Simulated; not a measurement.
## How methods differ on SiNH5 (Si(NH2)H3)

SiNH5 has 7 atoms, charge 0, and is taken as a singlet. As SMILES, `[H][Si]([H])([H])N`. Geometry: relaxed at GFN2-xTB.

```xyz
7

Si   -0.0007    0.0024   -0.6830
N     0.0907    0.1787    1.0286
H     0.7077   -0.4282    1.5438
H    -0.7637    0.3074    1.5458
H     1.3878   -0.0099   -1.1355
H    -0.7479    1.1693   -1.1461
H    -0.6738   -1.2197   -1.1536
```

Each level gives the energy change with the Si1–H5 bond stretched from 1.460 to 2.191 Å (eV). The values are calculated.

```
                       level                    kind  program  value (eV)  less FCI/STO-3G  CPU time (all runs)
      HF/STO-3G (restricted)            Hartree–Fock  unnamed        3.94            +1.08               0.16 s
   SVWN5/STO-3G (restricted)                     LDA  unnamed        2.90            +0.04                1.4 s
  r2SCAN/STO-3G (restricted)                meta-GGA  unnamed        3.01            +0.15                4.6 s
 r2SCAN0/STO-3G (restricted)         hybrid meta-GGA  unnamed        3.28            +0.42                4.6 s
 wB97M-V/STO-3G (restricted)  range-separated hybrid  unnamed        3.24            +0.38                 35 s
   wB97X/STO-3G (restricted)  range-separated hybrid  unnamed        3.32            +0.46                  9 s
     MP2/STO-3G (restricted)     perturbation theory  unnamed        3.37            +0.51               0.18 s
CCSDT(Q)/STO-3G (restricted)   coupled cluster or CI  unnamed        2.86             0.00               0.53 s
                  FCI/STO-3G      exact in the basis  unnamed        2.86             0.00                 21 s
```

FCI/STO-3G is exact within its basis and frozen core, so for wave-function methods in that basis the difference is their error; functionals converge differently with the basis, so for them it is only a difference. A spin-restricted reference rises too steeply as a bond breaks; here HF/STO-3G, r2SCAN0/STO-3G, wB97X/STO-3G, MP2/STO-3G lie well above the multireference or unrestricted value. The first shape isn't each level's own minimum. The values span 2.86 to 3.94 eV. All rows use very small basis sets, so none should be taken for the real molecule's value. In so small a basis fixed costs decide the times, and correlated methods can beat functionals. CPU times are rough (shared hosts).

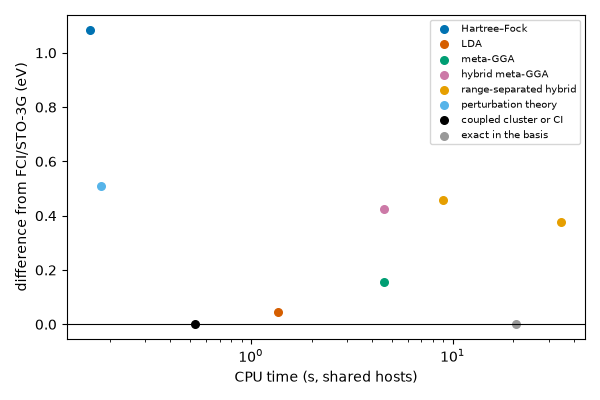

Difference from FCI/STO-3G against processor time, one point a level.

Run times: 18 timed runs behind this (inputs of 7 atoms) took 0.08 to 17 s of wall time each (median 2.2 s), on one thread of Arm Neoverse V2. Launch command of the longest: `dft run input.yaml --threads 1 --pin off --max-ram 2610MiB --events-out events.jsonl --progress --plain --runs-dir runs`. The machines were shared, and the program was a development build.
